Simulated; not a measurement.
# W2CF2 MXene monolayer in a perpendicular field

What dipole does a perpendicular field induce in the W2CF2 MXene monolayer? A positive field points along +c.

Method: plane-wave DFT, PBE-D3(BJ), built-in PAW (set soft_1); PAW set soft_1, in the first sound run; inputs show where later runs differ.

### 1. The starting structure

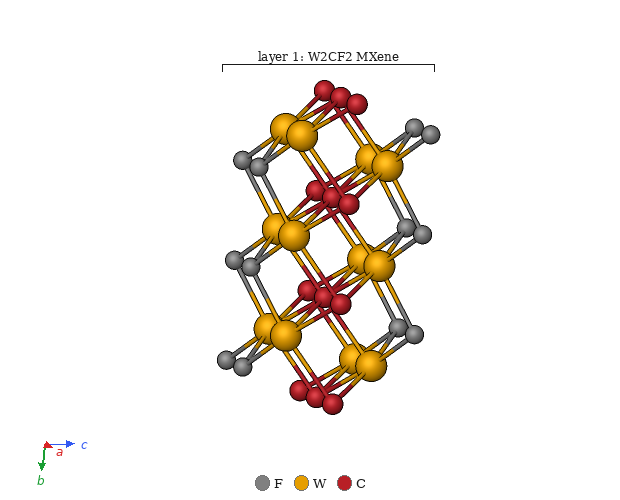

Start, viewed from the side, with the c axis across the page; fluorine grey, tungsten orange, carbon red. 2×3×1 cells are drawn. Some periodic images of atoms are drawn too.

The cell holds 5 atoms: 2 F, 2 W and 1 C. Its edges and angles: a = 3.125 Å, b = 3.125 Å, c = 39.618 Å, α = 90.0°, β = 90.0°, γ = 120.0°. Vacuum lies along c.

Structure file:

```cif
data_structure
_symmetry_space_group_name_H-M 'P 1'
_symmetry_Int_Tables_number 1
_cell_length_a 3.1254
_cell_length_b 3.1254
_cell_length_c 39.6176
_cell_angle_alpha 90.000
_cell_angle_beta 90.000
_cell_angle_gamma 120.000
_cell_volume 335.14
loop_
_atom_site_label
_atom_site_type_symbol
_atom_site_fract_x
_atom_site_fract_y
_atom_site_fract_z
_atom_site_occupancy
F1 F 0.33333 0.66667 0.44551 1
W2 W 0.66667 0.33333 0.46887 1
C3 C 0.00000 0.00000 0.50000 1
W4 W 0.33333 0.66667 0.53113 1
F5 F 0.66667 0.33333 0.55449 1
```

### 2. Relaxation

The starting cell is a guess, so the in-plane lattice and the atoms are relaxed first, with the slab cut off from its images along the normal.

Contents of input.yaml:

```yaml
crystal:
  lattice:
    - [3.125408, 0.0, 0.0]
    - [-1.562704, 2.7066827252, 0.0]
    - [0.0, 0.0, 39.6175949265]
  atoms:
    - { symbol: F, position: [0.3333333333, 0.6666666667, 0.4455091237] }
    - { symbol: W, position: [0.6666666667, 0.3333333333, 0.4688723475] }
    - { symbol: C, position: [0.0, 0.0, 0.5] }
    - { symbol: W, position: [0.3333333333, 0.6666666667, 0.5311276525] }
    - { symbol: F, position: [0.6666666667, 0.3333333333, 0.5544908763] }
  periodic: [true, true, false]
kpoints:
  mp_grid: { grid: [12, 12, 1] }
hamiltonian:
  xc: pbe
  dispersion: d3bj
  pseudopotentials: { kind: paw, paw: { folder: soft_1 } }
scf:
  occupations: { method: fermi_dirac, width: 0.05 }
  convergence: { dr2_threshold: 1.0e-09 }
relax:
  f_tol: 0.004
  max_steps: 90
  cell: {}
output:
  write_potential: true
  write_density: true
  volumetric_format: npy
```

Command:

```
$ dft run input.yaml --threads 4 --pin off --max-ram 6144MiB --backend cpu --events-out ev --progress --plain --runs-dir out
```

Numbers of over 12 decimals in the logs are rounded to 6 here.

The program printed:

```text
Warning: relax.cell: scf.convergence.dr2_threshold = 1e-9 eV is looser than the 2.43910143553e-10 eV advised for a relaxation that steers and ends on the stress (1e-10 eV for each atom of the cell: 5, times the square of relax.cell.stress_2d_tol = 0.05 N/m over 14.3 Å (the atoms' height at the walk's start and 5 Å past either face), 3.492e-2 GPa, over a crystal's default 0.05). What an SCF threshold leaves in a stress goes as its square root, and in the free energy as the threshold itself, and one threshold admits the most on a small cell: [figures from the program's tests cut] Set scf.convergence.dr2_threshold to 2.43910143553e-10 eV or tighter. [rest of the remark cut]
Engine: dft, aarch64-unknown-linux-gnu
Pseudopotentials: kind: paw
Pseudopotential: F, paw, valence charge 7, recommended cutoff 420 eV (normal), soft_1/F.paw
Pseudopotential: W, paw, valence charge 14, recommended cutoff 420 eV (normal), soft_1/W.paw
Pseudopotential: C, paw, valence charge 4, recommended cutoff 420 eV (normal), soft_1/C.paw
Functional definition: PBE
  parameter kappa = 0.804
  parameter beta = 0.066725
  exchange = pbe_x(kappa = kappa, mu = beta*pi^2/3)
  correlation = pbe_c(beta = beta)
Crystal: 5 atoms, lattice volume = 335.145 Å³
Basis set: ecut = 420 eV, 6481 PW (Γ), exchange–correlation on 48×48×540 points (8 copies of the dense FFT grid, shifted against one another)
Bands: 28, of which v1, the nominal top of the filled ones, is band 23 counted from 1 (22 counted from 0)
Symmetry: 12 space group operations
Space group: P-3m1 (ITA 164), of the structure as read, at distance tolerance 6.9e-5 Å
k-points: 19 of 144
Non-local potential: F, projectors of the file, l = 0: 2, l = 1: 2, l = 2: 1
Non-local potential: W, projectors of the file, l = 0: 3, l = 1: 2, l = 2: 2, l = 3: 1
Non-local potential: C, projectors of the file, l = 0: 2, l = 1: 2, l = 2: 1
PAW form: soft (Blöchl's): semilocal exchange-correlation on the pseudo side does not see the compensation charge
PAW one-centre angular grid: F, 110 points (default); XC on 64 Gauss nodes
PAW one-centre angular grid: W, 590 points (default); XC on 64 Gauss nodes
PAW one-centre angular grid: C, 110 points (default); XC on 64 Gauss nodes
Initial density: superposition of atomic densities (neutral atoms: chi_scale 0, normalization atom)
Initial wavefunctions: pseudopotential atomic-orbital guess
Functional: x = pbe(κ = 0.804, μ = 0.219515), c = pbe(β = 0.066725)
SCF iter   1: F=—  HF=-22638.762307 eV  |F-HF|=—  |Δ(HF+E_count)|=         —  Δρ=5.17e-2  dr2=1.80e1  ethr=3.10e-3  ⟨swp⟩=14.2  Hψ=4060  notcnv=0
preconditioner: auto → LDOS  [metal: Δε(μ)=0.026 eV  Ē_g=9.585 eV  σ=0.050 eV  W_gap=0.13  n_scr=24 (ndim 8)  ℏωp=10.3 eV  f_vac=0.808  D(μ)=6.19/eV (n_scr^D=22)  β→1.0]
SCF iter   2: F=—  HF=-22634.974138 eV  |F-HF|=—  |Δ(HF+E_count)|=    3.79e0  Δρ=2.20e-2  dr2=1.04e0  ethr=3.10e-3  ⟨swp⟩=5.1  Hψ=1770  notcnv=0
SCF iter   3: F=—  HF=-22634.921825 eV  |F-HF|=—  |Δ(HF+E_count)|=   5.23e-2  Δρ=1.12e-2  dr2=4.95e-1  ethr=2.26e-3  ⟨swp⟩=4.2  Hψ=1520  notcnv=0
SCF iter   4: F=—  HF=-22634.805216 eV  |F-HF|=—  |Δ(HF+E_count)|=   1.17e-1  Δρ=4.33e-3  dr2=7.70e-2  ethr=1.08e-3  ⟨swp⟩=3.7  Hψ=1174  notcnv=0
SCF iter   5: F=—  HF=-22634.788384 eV  |F-HF|=—  |Δ(HF+E_count)|=   1.68e-2  Δρ=8.52e-4  dr2=4.09e-3  ethr=1.67e-4  ⟨swp⟩=3.8  Hψ=1298  notcnv=0
SCF iter   6: F=—  HF=-22634.787769 eV  |F-HF|=—  |Δ(HF+E_count)|=   6.15e-4  Δρ=1.64e-4  dr2=3.97e-4  ethr=8.89e-6  ⟨swp⟩=3.5  Hψ=1117  notcnv=0
SCF iter   7: F=—  HF=-22634.787740 eV  |F-HF|=—  |Δ(HF+E_count)|=   2.87e-5  Δρ=1.06e-4  dr2=6.79e-5  ethr=8.62e-7  ⟨swp⟩=3.4  Hψ=1055  notcnv=0
SCF iter   8: F=—  HF=-22634.787754 eV  |F-HF|=—  |Δ(HF+E_count)|=   1.40e-5  Δρ=4.57e-5  dr2=8.82e-6  ethr=1.48e-7  ⟨swp⟩=3.6  Hψ=1066  notcnv=0
SCF iter   9: F=—  HF=-22634.787765 eV  |F-HF|=—  |Δ(HF+E_count)|=   1.11e-5  Δρ=1.24e-5  dr2=4.66e-7  ethr=1.92e-8  ⟨swp⟩=3.9  Hψ=1267  notcnv=0
SCF iter  10: F=—  HF=-22634.787649 eV  |F-HF|=—  |Δ(HF+E_count)|=   1.16e-4  Δρ=4.21e-6  dr2=3.46e-8  ethr=1.01e-9  ⟨swp⟩=3.4  Hψ=1180  notcnv=0
SCF iter  11: F=—  HF=-22634.787649 eV  |F-HF|=—  |Δ(HF+E_count)|=   4.93e-8  Δρ=5.45e-7  dr2=2.63e-9  ethr=7.52e-11  ⟨swp⟩=4.1  Hψ=1359  notcnv=0
SCF iter  12: F=-22634.787649 eV  HF=-22634.787649 eV  |F-HF|=1.87e-9  |Δ(HF+E_count)|=   1.16e-8  Δρ=1.69e-7  dr2=1.21e-10  ethr=2.17e-12  ⟨swp⟩=13.6  Hψ=4724  notcnv=0
SCF 1 converged in 12 iterations: F = -22634.787649 eV  dr2 = 1.21e-10
  greatest PAW one-centre occupation: 0.999 electrons in one spin orbital (limit 2), on the W atom at site 3 (counted from 0), in its partial waves of l = 0
relax step   1: F+E_penalty+E_count = -22634.78764947 eV  Δ(F+E_penalty+E_count) = +0.000e0 eV  max|allowed force component| = 7.480e0 eV/Å  Δτ_max = 0.0000 Å  P = +18.721 N/m  Ω = 335.145 Å³  fix = [c, alpha, beta]  reactions: c +0.000 N/m  (12 SCF iters, accepted)
Crystal: 5 atoms, lattice volume = 339.567 Å³
Basis set: ecut = 420 eV, 6565 PW (Γ), exchange–correlation on 48×48×540 points (8 copies of the dense FFT grid, shifted against one another)
Initial density: handed on by an earlier stage of this run
Initial wavefunctions: those handed on with the density
iter 1 solved again at ethr=1.35e-3 eV; its pass at ethr=3.10e-3 eV (dr2=6.19e-1 eV) is discarded
SCF iter   1: F=—  HF=-22638.107744 eV  |F-HF|=—  |Δ(HF+E_count)|=         —  Δρ=1.56e-2  dr2=6.21e-1  ethr=1.35e-3  ⟨swp⟩=1.6  Hψ=4284  notcnv=0
preconditioner: auto → LDOS  [metal: Δε(μ)=0.054 eV  Ē_g=8.573 eV  σ=0.050 eV  W_gap=0.25  n_scr=24 (ndim 8)  ℏωp=10.3 eV  f_vac=0.817  D(μ)=4.16/eV (n_scr^D=18)  β→1.0]
SCF iter   2: F=—  HF=-22637.947982 eV  |F-HF|=—  |Δ(HF+E_count)|=   1.60e-1  Δρ=3.98e-3  dr2=4.18e-2  ethr=1.35e-3  ⟨swp⟩=3.2  Hψ=1105  notcnv=0
SCF iter   3: F=—  HF=-22637.952456 eV  |F-HF|=—  |Δ(HF+E_count)|=   4.47e-3  Δρ=1.85e-3  dr2=1.05e-2  ethr=9.08e-5  ⟨swp⟩=3.4  Hψ=1488  notcnv=0
SCF iter   4: F=—  HF=-22637.949881 eV  |F-HF|=—  |Δ(HF+E_count)|=   2.57e-3  Δρ=4.23e-4  dr2=7.54e-4  ethr=2.28e-5  ⟨swp⟩=3.6  Hψ=1357  notcnv=0
SCF iter   5: F=—  HF=-22637.949963 eV  |F-HF|=—  |Δ(HF+E_count)|=   8.27e-5  Δρ=1.54e-4  dr2=1.08e-4  ethr=1.64e-6  ⟨swp⟩=4.2  Hψ=1265  notcnv=0
SCF iter   6: F=—  HF=-22637.949961 eV  |F-HF|=—  |Δ(HF+E_count)|=   2.05e-6  Δρ=4.05e-5  dr2=9.07e-6  ethr=2.35e-7  ⟨swp⟩=3.5  Hψ=1180  notcnv=0
SCF iter   7: F=—  HF=-22637.949960 eV  |F-HF|=—  |Δ(HF+E_count)|=   1.18e-6  Δρ=1.14e-5  dr2=8.32e-7  ethr=1.97e-8  ⟨swp⟩=3.4  Hψ=1188  notcnv=0
[...]
[... from here on, the SCF cycles and remarks between the steps are left out ...]
relax step   4: F+E_penalty+E_count = -22638.76127233 eV  Δ(F+E_penalty+E_count) = -6.735e-1 eV  max|allowed force component| = 6.688e-1 eV/Å  Δτ_max = 0.0905 Å  P = +4.466 N/m  Ω = 359.468 Å³  energy of the carried Pulay correction = -7.853e-3 eV  fix = [c, alpha, beta]  reactions: c +0.000 N/m  (9 SCF iters, accepted)
relax step   5: F+E_penalty+E_count = -22638.80662067 eV  Δ(F+E_penalty+E_count) = -4.535e-2 eV  max|allowed force component| = 8.819e-2 eV/Å  Δτ_max = 0.0351 Å  P = +0.610 N/m  Ω = 369.435 Å³  energy of the carried Pulay correction = -1.091e-2 eV  fix = [c, alpha, beta]  reactions: c +0.000 N/m  (8 SCF iters, accepted)
relax step   6: F+E_penalty+E_count = -22638.80731360 eV  Δ(F+E_penalty+E_count) = -6.929e-4 eV  max|allowed force component| = 4.947e-2 eV/Å  Δτ_max = 0.0036 Å  P = +0.211 N/m  Ω = 370.020 Å³  energy of the carried Pulay correction = -1.109e-2 eV  fix = [c, alpha, beta]  reactions: c +0.000 N/m  (7 SCF iters, accepted)
relax step   7: F+E_penalty+E_count = -22638.80762341 eV  Δ(F+E_penalty+E_count) = -3.098e-4 eV  max|allowed force component| = 6.078e-3 eV/Å  Δτ_max = 0.0074 Å  P = +0.019 N/m  Ω = 370.043 Å³  energy of the carried Pulay correction = -1.110e-2 eV  fix = [c, alpha, beta]  reactions: c +0.000 N/m  (7 SCF iters, accepted)
relax step   8: F+E_penalty+E_count = -22638.80760549 eV  Δ(F+E_penalty+E_count) = +1.792e-5 eV  max|allowed force component| = 2.848e-4 eV/Å  Δτ_max = 0.0011 Å  P = +0.001 N/m  Ω = 370.128 Å³  energy of the carried Pulay correction = -1.112e-2 eV  fix = [c, alpha, beta]  reactions: c +0.000 N/m  (5 SCF iters, accepted)
relax step   9: F+E_penalty+E_count = -22638.83351094 eV  Δ(F+E_penalty+E_count) = -2.591e-2 eV  max|allowed force component| = 1.343e-3 eV/Å  Δτ_max = 0.0000 Å  P = +0.585 N/m  Ω = 370.128 Å³  fix = [c, alpha, beta]  reactions: c +0.000 N/m  stress off target by 5.85e-1 N/m on what of the cell is left free  SCF on the basis re-selected at this cell (its energy is not comparable with the rows above)  (7 SCF iters)
relax step  10: F+E_penalty+E_count = -22638.83371392 eV  Δ(F+E_penalty+E_count) = -2.030e-4 eV  max|allowed force component| = 5.507e-4 eV/Å  Δτ_max = 0.0033 Å  P = +0.052 N/m  Ω = 371.370 Å³  energy of the carried Pulay correction = -4.190e-4 eV  fix = [c, alpha, beta]  reactions: c +0.000 N/m  (7 SCF iters, accepted)
relax step  11: F+E_penalty+E_count = -22638.83367828 eV  Δ(F+E_penalty+E_count) = +3.564e-5 eV  max|allowed force component| = 1.247e-4 eV/Å  Δτ_max = 0.0004 Å  P = +0.001 N/m  Ω = 371.488 Å³  energy of the carried Pulay correction = -4.596e-4 eV  fix = [c, alpha, beta]  reactions: c +0.000 N/m  (5 SCF iters, accepted)
iter 1 solved again at ethr=1.07e-7 eV; its pass at ethr=3.10e-3 eV (dr2=4.94e-5 eV) is discarded
SCF iter   1: F=—  HF=-22638.834221 eV  |F-HF|=—  |Δ(HF+E_count)|=         —  Δρ=1.17e-5  dr2=5.91e-8  ethr=1.07e-7  ⟨swp⟩=7.2  Hψ=6886  notcnv=0
SCF iter   2: F=—  HF=-22638.834124 eV  |F-HF|=—  |Δ(HF+E_count)|=   9.71e-5  Δρ=4.80e-6  dr2=4.54e-8  ethr=1.28e-10  ⟨swp⟩=4.7  Hψ=1735  notcnv=0
SCF iter   3: F=—  HF=-22638.834123 eV  |F-HF|=—  |Δ(HF+E_count)|=   9.46e-7  Δρ=2.84e-6  dr2=2.05e-8  ethr=9.87e-11  ⟨swp⟩=3.2  Hψ=1019  notcnv=0
SCF iter   4: F=—  HF=-22638.834124 eV  |F-HF|=—  |Δ(HF+E_count)|=   7.42e-7  Δρ=1.06e-6  dr2=2.71e-9  ethr=4.45e-11  ⟨swp⟩=2.9  Hψ=879  notcnv=0
SCF iter   5: F=-22638.834124 eV  HF=-22638.834124 eV  |F-HF|=5.18e-8  |Δ(HF+E_count)|=   1.43e-7  Δρ=1.41e-7  dr2=5.72e-11  ethr=2.17e-12  ⟨swp⟩=16.8  Hψ=4929  notcnv=0
SCF 12 converged in 5 iterations: F = -22638.834124 eV  dr2 = 5.72e-11
relax step  12: F+E_penalty+E_count = -22638.83412397 eV  Δ(F+E_penalty+E_count) = -4.457e-4 eV  max|allowed force component| = 1.470e-4 eV/Å  Δτ_max = 0.0000 Å  P = +0.005 N/m  Ω = 371.488 Å³  fix = [c, alpha, beta]  reactions: c +0.000 N/m  stress off target by 4.76e-3 N/m on what of the cell is left free  SCF on the basis re-selected at this cell (its energy is not comparable with the rows above)  (5 SCF iters)
basis re-selected at this cell: Δ(F+E_penalty+E_count) = -4.457e-4 eV, ΔP = +0.003 N/m vs the last step (what re-selecting the basis moved, of the pressure what is left beyond the Pulay correction that the steps carried, after the strain that the cell walked since its last selection, with what the two solves' SCF thresholds leave and, on support functions, any second-order correction that the steps lacked; it is no m [...]
WARN: The output density's exchange-correlation potential varies sharply where the density is thin. Do not read a vacuum level from v_tot or v_xc, or from such a field of the output density. On a cell that repeats whose density bears no net charge and no dipole along the vacuum's axis use v_es (v_loc + v_h of the components); under efield.dipole_correction with no amplitude use v_es + v_field, which holds any externa [...]
SCF converged after 5 iterations
Free energy (F): -22638.834124 eV
Harris-Foulkes:  -22638.834124 eV  (|F-HF|=5.18e-8)
Internal energy: -22638.827068 eV  (E = F + TS)
E sigma→0 (E₀):  -22638.830596 eV
Entropy (-TS):   -0.007056 eV (-1.411 meV/atom)
Fermi energy:    -4.311291 eV
--- Per-component energies (eV) ---
  E_band       = -1239.815936
  E_kinetic    = 1330.332373
  E_local      = -169109.530297  (includes V_loc(G=0)·N_el)
  E_nonlocal   = 148.007497
  E_hartree    = 83792.817797
  E_xc         = -735.971196
  E_vxc        = -717.640747  (∫ρ·V_xc dr)
  E_paw        = -17664.830762  (= ΣΔE_a)
  E_vpaw       = -476.622195  (= ΣTr[D̂ρ^β])
  E_aug_tail   = 0.001724  (compensation charges beyond the density's cutoff)
  E_ewald      = 79601.331017
  E_disp       = -0.985220  (pairwise vdW)
  E_smearing   = -0.007056  (= −TS)
  E_closure    = 0.000000  (closes the sum)
  Σ components = -22638.834124   (vs F -22638.834124, Δ=0.00e0)
--- Forces (eV/Å), atoms counted from 1 ---
  atom   1  F      0.00000000    -0.00000000    -0.00013096
  atom   2  W      0.00000000     0.00000000     0.00014705
  atom   3  C      0.00000000     0.00000000     0.00000000
  atom   4  W      0.00000000    -0.00000000    -0.00014705
  atom   5  F     -0.00000000     0.00000000     0.00013096
  max |Σ_I F_I| component: 2.08e-17 eV/Å
--- 2D stress c σ (N/m, compression-positive) ---
        0.004756       0.000000       0.000000
        0.000000       0.004756      -0.000000
        0.000000      -0.000000       0.000000
  P = ½ c Tr σ = 0.0048 N/m
--- Band table (eV; the first three rows and the last of 19) ---
  k-point 0: bands = [... 19 lower, -9.7298, -7.7318, -7.7318, -4.8220, -4.4817, -3.4076, -3.4076, -2.4905, ... 1 higher]
  k-point 1: bands = [... 19 lower, -9.7030, -7.7913, -7.5841, -4.7719, -4.1930, -3.5888, -3.4073, -2.9304, ... 1 higher]
  k-point 2: bands = [... 19 lower, -9.6551, -7.9438, -7.1934, -4.8391, -3.9649, -3.3798, -3.3205, -3.2295, ... 1 higher]
  k-point 18: bands = [... 19 lower, -9.2737, -6.6259, -6.3966, -6.3966, -3.1485, -3.1485, -2.0393, -1.4547, ... 1 higher]
  the weakly bound empty levels are not read free of the cell's end (no_gap_told)
--- Relaxed structure (10 steps of the walk, 10 accepted, 2 SCFs on fresh bases) ---
  F+E_penalty+E_count = -22638.83412397 eV   max|allowed force component| = 1.470e-4 eV/Å   (the final SCF, on the basis selected at the relaxed cell)
  cell:  # Å, volume = 371.4883 Å³
    - [3.290510, 0.0, 0]
    - [-1.645255, 2.849665, 0]
    - [0, 0, 39.6175949265]
  atoms:
    - { symbol: F, position: [0.333333, 0.666667, 0.442403] }
    - { symbol: W, position: [0.666667, 0.333333, 0.476609] }
    - { symbol: C, position: [0, 0, 0.5] }
    - { symbol: W, position: [0.333333, 0.666667, 0.523391] }
    - { symbol: F, position: [0.666667, 0.333333, 0.557597] }
```

Wall time 47 s (4 threads of Arm Neoverse V1, shared host); peak memory 0.76 GiB; 3 min of CPU time.

The steps of the relaxation:

```tsv
step	energy less that of the first step (eV)	largest force component (eV/Å)	volume (Å³)
1	0.0000	7.4800	335.14
2	-3.1622	4.3979	339.57
3	-3.3001	5.6961	345.76
4	-3.9736	0.6688	359.47
5	-4.0190	0.0882	369.44
6	-4.0197	0.0495	370.02
7	-4.0200	0.0061	370.04
8	-4.0200	0.0003	370.13
9*	-4.0459	0.0013	370.13
10	-4.0461	0.0006	371.37
11	-4.0460	0.0001	371.49
12*	-4.0465	0.0001	371.49
```

Relaxation steps marked * repeat the geometry before them on a plane-wave basis chosen anew for their cell, so energy and pressure can jump there.

The run keeps the 12 symmetry operations that it works with, so distortions that break them were not tested.

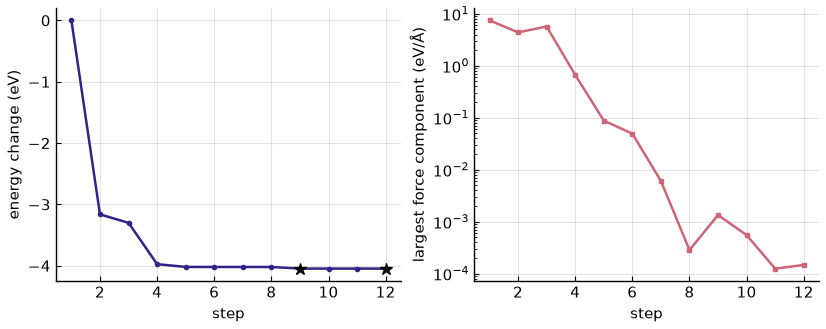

Energy and largest force along the relaxation. Stars mark steps on a basis chosen anew.

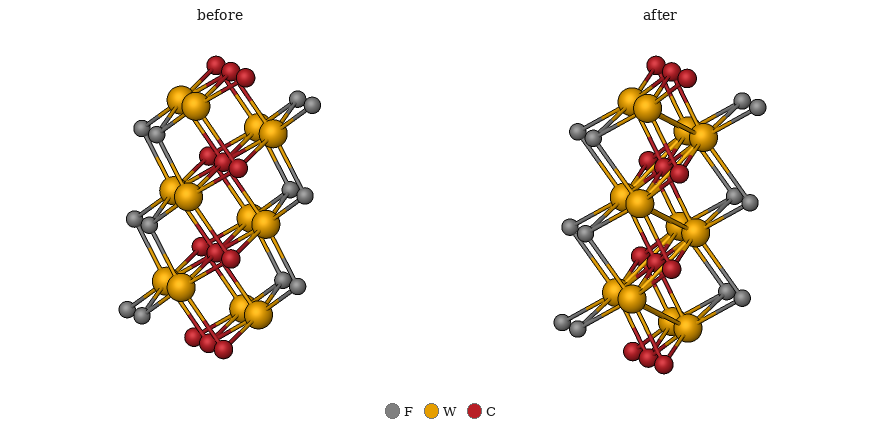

Before and after, at one scale.

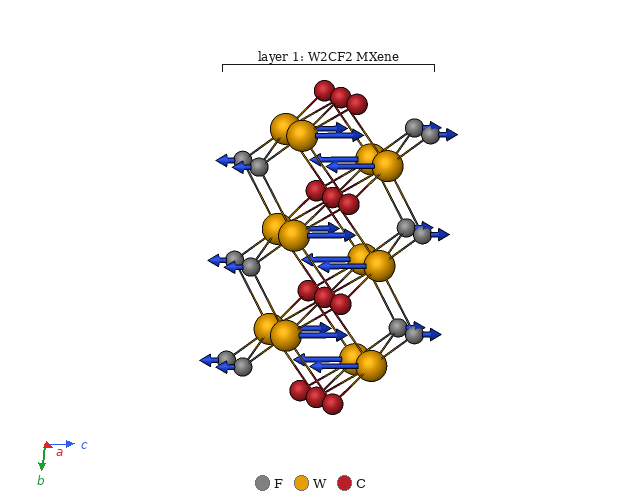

Displacements in the relaxation, exaggerated, measured against the changing cell; the longest in the cell stands for 0.31 Å. 2×3×1 cells are drawn. Some periodic images of atoms are drawn too.

```tsv
cell as run	before	after	change
a (Å)	3.125	3.291	+5.3 %
b (Å)	3.125	3.291	+5.3 %
```

The atoms that moved most (Å, along periodic axes as changes of fractional coordinates times the final cell, across vacuum about the mean position):

```tsv
atom	dx	dy	dz	length
W2	0.000	0.000	0.307	0.307
W4	0.000	0.000	-0.307	0.307
F5	0.000	0.000	0.123	0.123
F1	0.000	0.000	-0.123	0.123
```

The relaxed structure:

```xyz
5
Lattice="3.2905 0.0000 0.0000 -1.6453 2.8497 0.0000 0.0000 0.0000 39.6176" Properties=species:S:1:pos:R:3
F     0.0000    1.8998   17.5269
W     1.6453    0.9499   18.8821
C     0.0000    0.0000   19.8088
W     0.0000    1.8998   20.7355
F     1.6453    0.9499   22.0907
```

Numbers from this step:

| Property | Result |
| --- | --- |
| energy at zero smearing | -22638.8306 eV |

The lattice constant a goes from 3.125 to 3.291 Å.

(Continued in part 2 of 4.)

[Logs are printed without paths, hosts, clocks, repeated set-up lines and the standing remarks that a program may print on its own settings, such as how far it seeks lower states.]

[Hosts, paths, dates, database ids (printed as entryN), source tags and the programs' standing remarks are cut or masked in the printed files.]

[Maps of the electrostatic potential energy from the program leave out the sawtooth potential of an applied field or a dipole correction, so their vacuum need not be flat; planar profiles and work functions include it.]
